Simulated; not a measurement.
Molecular dynamics, with input and output: ZnH2BrClO (part 1 of 3)

ZnH2BrClO, computed with RKS PBE0-D4/def2-SVP.

It belongs to a series of runs on one base structure; here: dynamics from the highest image of the converged band. Figures and captions count atoms from 1; the log counts them from 0 in places.

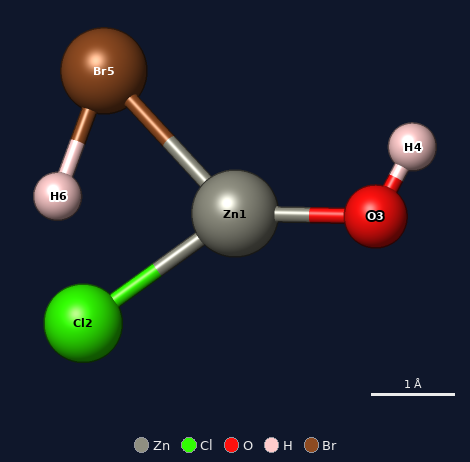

Fig. 1: The starting structure (ball-and-stick view, seen at a tilt; atoms are numbered from 1 in the order of the input). Sticks mark near contacts. Bond lengths as drawn: Br–H 1.65 Å, Br–Zn 2.54 Å, Cl–Zn 2.28 Å, H–O 0.96 Å and O–Zn 1.78 Å.

### The input
```yaml
crystal:
  periodic: [false, false, false]
  atoms:
    - { symbol: Zn, position_ang: [-0.272685, -0.22512, 0.091066] }
    - { symbol: Cl, position_ang: [0.132226, 0.21818, 2.295559] }
    - { symbol: O, position_ang: [0.541843, -0.290214, -1.493577] }
    - { symbol: H, position_ang: [-0.04712, -0.548264, -2.20957] }
    - { symbol: Br, position_ang: [-2.62587, -0.614566, 0.962385] }
    - { symbol: H, position_ang: [-1.454491, -0.179515, 2.033836] }
basis:
  gaussian: { orbitals: def2-SVP }
hamiltonian:
  xc: pbe0
  dispersion: d4
md:
  timestep: 0.5
  n_steps: 200
  ensemble: nve
  temperature: 100.0
  initial_velocities: maxwell_boltzmann
  seed: 8951
```

Run on 2 threads of Arm Neoverse V2, 24 GiB of memory available, shared host.

Command:
```bash
dft run input.yaml --threads 2 --pin off --max-ram 3072MiB --backend cpu --events-out ev --progress --plain --runs-dir out
```

### What the program printed
```
Engine: dft, aarch64-unknown-linux-gnu
Functional definition: PBE0
  parameter a = 0.25
  parameter kappa = 0.804
  parameter beta = 0.06672455060314922
  exchange = (1 - a)*pbe_x(kappa = kappa, mu = beta*pi^2/3) + a*exact_x
  correlation = pbe_c(beta = beta)
1067 factors; integrals over basis functions are off by at most 2.7e-4 eV
mean field evaluation 1: about -133021.9360 eV, gradient 5.9e1 eV
mean field evaluation 2: about -132982.8655 eV, gradient 1.4e2 eV
mean field evaluation 4: about -133027.9404 eV, gradient 9.7e0 eV
mean field evaluation 8: about -133028.1421 eV, gradient 8.7e-2 eV
mean field evaluation 16: about -133028.1421 eV, gradient 5.9e-5 eV
mean field -133028.14208497 eV, -4888.6940519093 hartree, gradient 5.9e-5 eV, S^2 0.000000; 0 other end points of the search recorded, 0 dependent functions left out
the calculation of the forces begins
reference -133028.14211731 eV, -4888.6940530980 hartree; 46, 46 occupied and 59, 59 virtual orbitals, 1067 factors
md step     0: t =     0.00 fs  T =   100.0 K  F+E_penalty+E_count = -133028.26714825 eV  E_kin = 0.051704 eV  conserved = -133028.21544425 eV  (27 SCF iters)
these checks for a lower state are left out or cut short: starts, cluster_reference, orbital_swaps, neighbouring_geometries, increment
1067 factors; integrals over basis functions are off by at most 2.6e-4 eV
mean field -133028.14188282 eV, -4888.6940444804 hartree, gradient 1.3e-5 eV, S^2 0.000000; 0 other end points of the search recorded, 0 dependent functions left out
the calculation of the forces begins
reference -133028.14191518 eV, -4888.6940456696 hartree; 46, 46 occupied and 59, 59 virtual orbitals, 1067 factors
md step     1: t =     0.50 fs  T =    99.6 K  F+E_penalty+E_count = -133028.26693081 eV  E_kin = 0.051489 eV  conserved = -133028.21544211 eV  (26 SCF iters)
[... from here on the SCF iterations and repeated set-up lines of each step are left out, up to the last step ...]
md step     2: t =     1.00 fs  T =    98.1 K  F+E_penalty+E_count = -133028.26614073 eV  E_kin = 0.050704 eV  conserved = -133028.21543645 eV  (26 SCF iters)
md step     3: t =     1.50 fs  T =    95.6 K  F+E_penalty+E_count = -133028.26486219 eV  E_kin = 0.049433 eV  conserved = -133028.21542902 eV  (27 SCF iters)
md step     4: t =     2.00 fs  T =    92.4 K  F+E_penalty+E_count = -133028.26320738 eV  E_kin = 0.047786 eV  conserved = -133028.21542166 eV  (27 SCF iters)
md step     5: t =     2.50 fs  T =    88.7 K  F+E_penalty+E_count = -133028.26128697 eV  E_kin = 0.045871 eV  conserved = -133028.21541599 eV  (27 SCF iters)
md step     6: t =     3.00 fs  T =    84.7 K  F+E_penalty+E_count = -133028.25918710 eV  E_kin = 0.043775 eV  conserved = -133028.21541227 eV  (27 SCF iters)
md step     7: t =     3.50 fs  T =    80.4 K  F+E_penalty+E_count = -133028.25696414 eV  E_kin = 0.041554 eV  conserved = -133028.21540975 eV  (26 SCF iters)
md step     8: t =     4.00 fs  T =    75.9 K  F+E_penalty+E_count = -133028.25465666 eV  E_kin = 0.039250 eV  conserved = -133028.21540693 eV  (27 SCF iters)
md step     9: t =     4.50 fs  T =    71.4 K  F+E_penalty+E_count = -133028.25230842 eV  E_kin = 0.036906 eV  conserved = -133028.21540272 eV  (25 SCF iters)
md step    10: t =     5.00 fs  T =    66.9 K  F+E_penalty+E_count = -133028.24998766 eV  E_kin = 0.034591 eV  conserved = -133028.21539635 eV  (26 SCF iters)
md step    11: t =     5.50 fs  T =    62.7 K  F+E_penalty+E_count = -133028.24779383 eV  E_kin = 0.032405 eV  conserved = -133028.21538892 eV  (26 SCF iters)
md step    12: t =     6.00 fs  T =    58.9 K  F+E_penalty+E_count = -133028.24584238 eV  E_kin = 0.030460 eV  conserved = -133028.21538218 eV  (25 SCF iters)
md step    13: t =     6.50 fs  T =    55.8 K  F+E_penalty+E_count = -133028.24423680 eV  E_kin = 0.028859 eV  conserved = -133028.21537822 eV  (24 SCF iters)
md step    14: t =     7.00 fs  T =    53.5 K  F+E_penalty+E_count = -133028.24303890 eV  E_kin = 0.027661 eV  conserved = -133028.21537789 eV  (24 SCF iters)
md step    15: t =     7.50 fs  T =    52.0 K  F+E_penalty+E_count = -133028.24225485 eV  E_kin = 0.026874 eV  conserved = -133028.21538066 eV  (24 SCF iters)
md step    16: t =     8.00 fs  T =    51.2 K  F+E_penalty+E_count = -133028.24184268 eV  E_kin = 0.026458 eV  conserved = -133028.21538493 eV  (24 SCF iters)
md step    17: t =     8.50 fs  T =    51.0 K  F+E_penalty+E_count = -133028.24173712 eV  E_kin = 0.026348 eV  conserved = -133028.21538886 eV  (24 SCF iters)
md step    18: t =     9.00 fs  T =    51.2 K  F+E_penalty+E_count = -133028.24187802 eV  E_kin = 0.026487 eV  conserved = -133028.21539133 eV  (24 SCF iters)
md step    19: t =     9.50 fs  T =    51.9 K  F+E_penalty+E_count = -133028.24222753 eV  E_kin = 0.026835 eV  conserved = -133028.21539249 eV  (24 SCF iters)
md step    20: t =    10.00 fs  T =    52.9 K  F+E_penalty+E_count = -133028.24276821 eV  E_kin = 0.027375 eV  conserved = -133028.21539349 eV  (25 SCF iters)
md step    21: t =    10.50 fs  T =    54.3 K  F+E_penalty+E_count = -133028.24348523 eV  E_kin = 0.028089 eV  conserved = -133028.21539582 eV  (29 SCF iters)
md step    22: t =    11.00 fs  T =    56.0 K  F+E_penalty+E_count = -133028.24434344 eV  E_kin = 0.028943 eV  conserved = -133028.21540042 eV  (25 SCF iters)
md step    23: t =    11.50 fs  T =    57.8 K  F+E_penalty+E_count = -133028.24527248 eV  E_kin = 0.029865 eV  conserved = -133028.21540717 eV  (26 SCF iters)
md step    24: t =    12.00 fs  T =    59.5 K  F+E_penalty+E_count = -133028.24616842 eV  E_kin = 0.030754 eV  conserved = -133028.21541446 eV  (25 SCF iters)
md step    25: t =    12.50 fs  T =    60.9 K  F+E_penalty+E_count = -133028.24691504 eV  E_kin = 0.031494 eV  conserved = -133028.21542115 eV  (25 SCF iters)
md step    26: t =    13.00 fs  T =    61.9 K  F+E_penalty+E_count = -133028.24741147 eV  E_kin = 0.031987 eV  conserved = -133028.21542495 eV  (25 SCF iters)
md step    27: t =    13.50 fs  T =    62.2 K  F+E_penalty+E_count = -133028.24760138 eV  E_kin = 0.032176 eV  conserved = -133028.21542528 eV  (26 SCF iters)
md step    28: t =    14.00 fs  T =    62.0 K  F+E_penalty+E_count = -133028.24748381 eV  E_kin = 0.032061 eV  conserved = -133028.21542245 eV  (26 SCF iters)
md step    29: t =    14.50 fs  T =    61.3 K  F+E_penalty+E_count = -133028.24710516 eV  E_kin = 0.031687 eV  conserved = -133028.21541819 eV  (25 SCF iters)
md step    30: t =    15.00 fs  T =    60.2 K  F+E_penalty+E_count = -133028.24653388 eV  E_kin = 0.031120 eV  conserved = -133028.21541427 eV  (25 SCF iters)
md step    31: t =    15.50 fs  T =    58.8 K  F+E_penalty+E_count = -133028.24583310 eV  E_kin = 0.030421 eV  conserved = -133028.21541169 eV  (25 SCF iters)
md step    32: t =    16.00 fs  T =    57.3 K  F+E_penalty+E_count = -133028.24504524 eV  E_kin = 0.029635 eV  conserved = -133028.21541018 eV  (25 SCF iters)
md step    33: t =    16.50 fs  T =    55.7 K  F+E_penalty+E_count = -133028.24419626 eV  E_kin = 0.028788 eV  conserved = -133028.21540838 eV  (26 SCF iters)
md step    34: t =    17.00 fs  T =    54.0 K  F+E_penalty+E_count = -133028.24331553 eV  E_kin = 0.027911 eV  conserved = -133028.21540499 eV  (24 SCF iters)
md step    35: t =    17.50 fs  T =    52.3 K  F+E_penalty+E_count = -133028.24245740 eV  E_kin = 0.027058 eV  conserved = -133028.21539935 eV  (24 SCF iters)
md step    36: t =    18.00 fs  T =    50.9 K  F+E_penalty+E_count = -133028.24171100 eV  E_kin = 0.026319 eV  conserved = -133028.21539207 eV  (24 SCF iters)
md step    37: t =    18.50 fs  T =    49.9 K  F+E_penalty+E_count = -133028.24119045 eV  E_kin = 0.025806 eV  conserved = -133028.21538485 eV  (24 SCF iters)
md step    38: t =    19.00 fs  T =    49.6 K  F+E_penalty+E_count = -133028.24100881 eV  E_kin = 0.025629 eV  conserved = -133028.21537968 eV  (24 SCF iters)
md step    39: t =    19.50 fs  T =    50.0 K  F+E_penalty+E_count = -133028.24124722 eV  E_kin = 0.025869 eV  conserved = -133028.21537796 eV  (24 SCF iters)
md step    40: t =    20.00 fs  T =    51.4 K  F+E_penalty+E_count = -133028.24193285 eV  E_kin = 0.026553 eV  conserved = -133028.21537995 eV  (24 SCF iters)
md step    41: t =    20.50 fs  T =    53.5 K  F+E_penalty+E_count = -133028.24303513 eV  E_kin = 0.027650 eV  conserved = -133028.21538473 eV  (25 SCF iters)
md step    42: t =    21.00 fs  T =    56.3 K  F+E_penalty+E_count = -133028.24448113 eV  E_kin = 0.029091 eV  conserved = -133028.21539026 eV  (25 SCF iters)
md step    43: t =    21.50 fs  T =    59.5 K  F+E_penalty+E_count = -133028.24618424 eV  E_kin = 0.030789 eV  conserved = -133028.21539489 eV  (25 SCF iters)
md step    44: t =    22.00 fs  T =    63.2 K  F+E_penalty+E_count = -133028.24807095 eV  E_kin = 0.032673 eV  conserved = -133028.21539773 eV  (25 SCF iters)
md step    45: t =    22.50 fs  T =    67.1 K  F+E_penalty+E_count = -133028.25009458 eV  E_kin = 0.034695 eV  conserved = -133028.21539917 eV  (29 SCF iters)
md step    46: t =    23.00 fs  T =    71.2 K  F+E_penalty+E_count = -133028.25222925 eV  E_kin = 0.036829 eV  conserved = -133028.21540059 eV  (24 SCF iters)
md step    47: t =    23.50 fs  T =    75.5 K  F+E_penalty+E_count = -133028.25444857 eV  E_kin = 0.039045 eV  conserved = -133028.21540351 eV  (24 SCF iters)
md step    48: t =    24.00 fs  T =    79.9 K  F+E_penalty+E_count = -133028.25670221 eV  E_kin = 0.041294 eV  conserved = -133028.21540866 eV  (26 SCF iters)
md step    49: t =    24.50 fs  T =    84.1 K  F+E_penalty+E_count = -133028.25890507 eV  E_kin = 0.043490 eV  conserved = -133028.21541528 eV  (25 SCF iters)
md step    50: t =    25.00 fs  T =    88.1 K  F+E_penalty+E_count = -133028.26094760 eV  E_kin = 0.045526 eV  conserved = -133028.21542192 eV  (26 SCF iters)
md step    51: t =    25.50 fs  T =    91.5 K  F+E_penalty+E_count = -133028.26272126 eV  E_kin = 0.047295 eV  conserved = -133028.21542659 eV  (26 SCF iters)
md step    52: t =    26.00 fs  T =    94.2 K  F+E_penalty+E_count = -133028.26414810 eV  E_kin = 0.048720 eV  conserved = -133028.21542819 eV  (25 SCF iters)
md step    53: t =    26.50 fs  T =    96.3 K  F+E_penalty+E_count = -133028.26519774 eV  E_kin = 0.049771 eV  conserved = -133028.21542695 eV  (25 SCF iters)
md step    54: t =    27.00 fs  T =    97.6 K  F+E_penalty+E_count = -133028.26588404 eV  E_kin = 0.050460 eV  conserved = -133028.21542403 eV  (25 SCF iters)
md step    55: t =    27.50 fs  T =    98.3 K  F+E_penalty+E_count = -133028.26624526 eV  E_kin = 0.050824 eV  conserved = -133028.21542151 eV  (25 SCF iters)
md step    56: t =    28.00 fs  T =    98.4 K  F+E_penalty+E_count = -133028.26631589 eV  E_kin = 0.050895 eV  conserved = -133028.21542053 eV  (25 SCF iters)
md step    57: t =    28.50 fs  T =    98.0 K  F+E_penalty+E_count = -133028.26610698 eV  E_kin = 0.050686 eV  conserved = -133028.21542137 eV  (25 SCF iters)
md step    58: t =    29.00 fs  T =    97.1 K  F+E_penalty+E_count = -133028.26560222 eV  E_kin = 0.050179 eV  conserved = -133028.21542307 eV  (25 SCF iters)
md step    59: t =    29.50 fs  T =    95.4 K  F+E_penalty+E_count = -133028.26477217 eV  E_kin = 0.049348 eV  conserved = -133028.21542401 eV  (25 SCF iters)
md step    60: t =    30.00 fs  T =    93.2 K  F+E_penalty+E_count = -133028.26359956 eV  E_kin = 0.048177 eV  conserved = -133028.21542281 eV  (25 SCF iters)
md step    61: t =    30.50 fs  T =    90.3 K  F+E_penalty+E_count = -133028.26210195 eV  E_kin = 0.046683 eV  conserved = -133028.21541867 eV  (25 SCF iters)
md step    62: t =    31.00 fs  T =    86.9 K  F+E_penalty+E_count = -133028.26034115 eV  E_kin = 0.044929 eV  conserved = -133028.21541256 eV  (25 SCF iters)
md step    63: t =    31.50 fs  T =    83.2 K  F+E_penalty+E_count = -133028.25841090 eV  E_kin = 0.043005 eV  conserved = -133028.21540617 eV  (25 SCF iters)
md step    64: t =    32.00 fs  T =    79.3 K  F+E_penalty+E_count = -133028.25640998 eV  E_kin = 0.041009 eV  conserved = -133028.21540132 eV  (26 SCF iters)
md step    65: t =    32.50 fs  T =    75.5 K  F+E_penalty+E_count = -133028.25441349 eV  E_kin = 0.039014 eV  conserved = -133028.21539904 eV  (25 SCF iters)
md step    66: t =    33.00 fs  T =    71.7 K  F+E_penalty+E_count = -133028.25245749 eV  E_kin = 0.037059 eV  conserved = -133028.21539889 eV  (24 SCF iters)
md step    67: t =    33.50 fs  T =    68.0 K  F+E_penalty+E_count = -133028.25054529 eV  E_kin = 0.035146 eV  conserved = -133028.21539935 eV  (24 SCF iters)
md step    68: t =    34.00 fs  T =    64.4 K  F+E_penalty+E_count = -133028.24867101 eV  E_kin = 0.033272 eV  conserved = -133028.21539867 eV  (25 SCF iters)
md step    69: t =    34.50 fs  T =    60.8 K  F+E_penalty+E_count = -133028.24684653 eV  E_kin = 0.031451 eV  conserved = -133028.21539584 eV  (28 SCF iters)
md step    70: t =    35.00 fs  T =    57.5 K  F+E_penalty+E_count = -133028.24511685 eV  E_kin = 0.029726 eV  conserved = -133028.21539127 eV  (24 SCF iters)
md step    71: t =    35.50 fs  T =    54.5 K  F+E_penalty+E_count = -133028.24355499 eV  E_kin = 0.028169 eV  conserved = -133028.21538617 eV  (24 SCF iters)
md step    72: t =    36.00 fs  T =    51.9 K  F+E_penalty+E_count = -133028.24224091 eV  E_kin = 0.026858 eV  conserved = -133028.21538241 eV  (24 SCF iters)
md step    73: t =    36.50 fs  T =    50.0 K  F+E_penalty+E_count = -133028.24123350 eV  E_kin = 0.025852 eV  conserved = -133028.21538126 eV  (24 SCF iters)
md step    74: t =    37.00 fs  T =    48.7 K  F+E_penalty+E_count = -133028.24055101 eV  E_kin = 0.025168 eV  conserved = -133028.21538290 eV  (24 SCF iters)
md step    75: t =    37.50 fs  T =    47.9 K  F+E_penalty+E_count = -133028.24016855 eV  E_kin = 0.024782 eV  conserved = -133028.21538623 eV  (24 SCF iters)
md step    76: t =    38.00 fs  T =    47.7 K  F+E_penalty+E_count = -133028.24003446 eV  E_kin = 0.024645 eV  conserved = -133028.21538954 eV  (24 SCF iters)
md step    77: t =    38.50 fs  T =    47.8 K  F+E_penalty+E_count = -133028.24009746 eV  E_kin = 0.024706 eV  conserved = -133028.21539120 eV  (25 SCF iters)
md step    78: t =    39.00 fs  T =    48.2 K  F+E_penalty+E_count = -133028.24033154 eV  E_kin = 0.024941 eV  conserved = -133028.21539058 eV  (26 SCF iters)
md step    79: t =    39.50 fs  T =    49.0 K  F+E_penalty+E_count = -133028.24074605 eV  E_kin = 0.025358 eV  conserved = -133028.21538833 eV  (24 SCF iters)
md step    80: t =    40.00 fs  T =    50.3 K  F+E_penalty+E_count = -133028.24137519 eV  E_kin = 0.025989 eV  conserved = -133028.21538613 eV  (24 SCF iters)
md step    81: t =    40.50 fs  T =    52.0 K  F+E_penalty+E_count = -133028.24225274 eV  E_kin = 0.026867 eV  conserved = -133028.21538595 eV  (24 SCF iters)
md step    82: t =    41.00 fs  T =    54.1 K  F+E_penalty+E_count = -133028.24338445 eV  E_kin = 0.027996 eV  conserved = -133028.21538809 eV  (24 SCF iters)
md step    83: t =    41.50 fs  T =    56.8 K  F+E_penalty+E_count = -133028.24473729 eV  E_kin = 0.029345 eV  conserved = -133028.21539218 eV  (25 SCF iters)
md step    84: t =    42.00 fs  T =    59.7 K  F+E_penalty+E_count = -133028.24624803 eV  E_kin = 0.030852 eV  conserved = -133028.21539653 eV  (26 SCF iters)
md step    85: t =    42.50 fs  T =    62.8 K  F+E_penalty+E_count = -133028.24784964 eV  E_kin = 0.032450 eV  conserved = -133028.21539929 eV  (25 SCF iters)
md step    86: t =    43.00 fs  T =    66.0 K  F+E_penalty+E_count = -133028.24949984 eV  E_kin = 0.034100 eV  conserved = -133028.21539947 eV  (25 SCF iters)
md step    87: t =    43.50 fs  T =    69.2 K  F+E_penalty+E_count = -133028.25119670 eV  E_kin = 0.035799 eV  conserved = -133028.21539751 eV  (25 SCF iters)
md step    88: t =    44.00 fs  T =    72.7 K  F+E_penalty+E_count = -133028.25297318 eV  E_kin = 0.037578 eV  conserved = -133028.21539469 eV  (27 SCF iters)
md step    89: t =    44.50 fs  T =    76.4 K  F+E_penalty+E_count = -133028.25487522 eV  E_kin = 0.039482 eV  conserved = -133028.21539293 eV  (26 SCF iters)
md step    90: t =    45.00 fs  T =    80.3 K  F+E_penalty+E_count = -133028.25693337 eV  E_kin = 0.041540 eV  conserved = -133028.21539351 eV  (26 SCF iters)
md step    91: t =    45.50 fs  T =    84.6 K  F+E_penalty+E_count = -133028.25914277 eV  E_kin = 0.043746 eV  conserved = -133028.21539663 eV  (25 SCF iters)
md step    92: t =    46.00 fs  T =    89.1 K  F+E_penalty+E_count = -133028.26146031 eV  E_kin = 0.046059 eV  conserved = -133028.21540138 eV  (28 SCF iters)
md step    93: t =    46.50 fs  T =    93.6 K  F+E_penalty+E_count = -133028.26381944 eV  E_kin = 0.048413 eV  conserved = -133028.21540612 eV  (25 SCF iters)
md step    94: t =    47.00 fs  T =    98.1 K  F+E_penalty+E_count = -133028.26615532 eV  E_kin = 0.050746 eV  conserved = -133028.21540980 eV  (25 SCF iters)
md step    95: t =    47.50 fs  T =   102.5 K  F+E_penalty+E_count = -133028.26842483 eV  E_kin = 0.053013 eV  conserved = -133028.21541162 eV  (27 SCF iters)
md step    96: t =    48.00 fs  T =   106.8 K  F+E_penalty+E_count = -133028.27061369 eV  E_kin = 0.055201 eV  conserved = -133028.21541279 eV  (33 SCF iters)
md step    97: t =    48.50 fs  T =   110.8 K  F+E_penalty+E_count = -133028.27272080 eV  E_kin = 0.057306 eV  conserved = -133028.21541515 eV  (33 SCF iters)
md step    98: t =    49.00 fs  T =   114.7 K  F+E_penalty+E_count = -133028.27473054 eV  E_kin = 0.059310 eV  conserved = -133028.21542061 eV  (33 SCF iters)
md step    99: t =    49.50 fs  T =   118.3 K  F+E_penalty+E_count = -133028.27658582 eV  E_kin = 0.061156 eV  conserved = -133028.21542951 eV  (33 SCF iters)
md step   100: t =    50.00 fs  T =   121.3 K  F+E_penalty+E_count = -133028.27818008 eV  E_kin = 0.062739 eV  conserved = -133028.21544093 eV  (33 SCF iters)
md step   101: t =    50.50 fs  T =   123.6 K  F+E_penalty+E_count = -133028.27937376 eV  E_kin = 0.063921 eV  conserved = -133028.21545251 eV  (33 SCF iters)
md step   102: t =    51.00 fs  T =   124.9 K  F+E_penalty+E_count = -133028.28003119 eV  E_kin = 0.064571 eV  conserved = -133028.21546056 eV  (33 SCF iters)
md step   103: t =    51.50 fs  T =   124.9 K  F+E_penalty+E_count = -133028.28006835 eV  E_kin = 0.064604 eV  conserved = -133028.21546428 eV  (33 SCF iters)
md step   104: t =    52.00 fs  T =   123.8 K  F+E_penalty+E_count = -133028.27948362 eV  E_kin = 0.064022 eV  conserved = -133028.21546114 eV  (33 SCF iters)
md step   105: t =    52.50 fs  T =   121.7 K  F+E_penalty+E_count = -133028.27838028 eV  E_kin = 0.062929 eV  conserved = -133028.21545130 eV  (33 SCF iters)
md step   106: t =    53.00 fs  T =   119.0 K  F+E_penalty+E_count = -133028.27696348 eV  E_kin = 0.061528 eV  conserved = -133028.21543542 eV  (33 SCF iters)
md step   107: t =    53.50 fs  T =   116.3 K  F+E_penalty+E_count = -133028.27552494 eV  E_kin = 0.060110 eV  conserved = -133028.21541534 eV  (34 SCF iters)
```

Time and hardware: the PBE0-D4/def2-SVP dynamics run behind this (6 atoms in its input) needed 9.3 min of wall time on 2 threads of Arm Neoverse V2. The machine was shared with other jobs. The program was a development build.
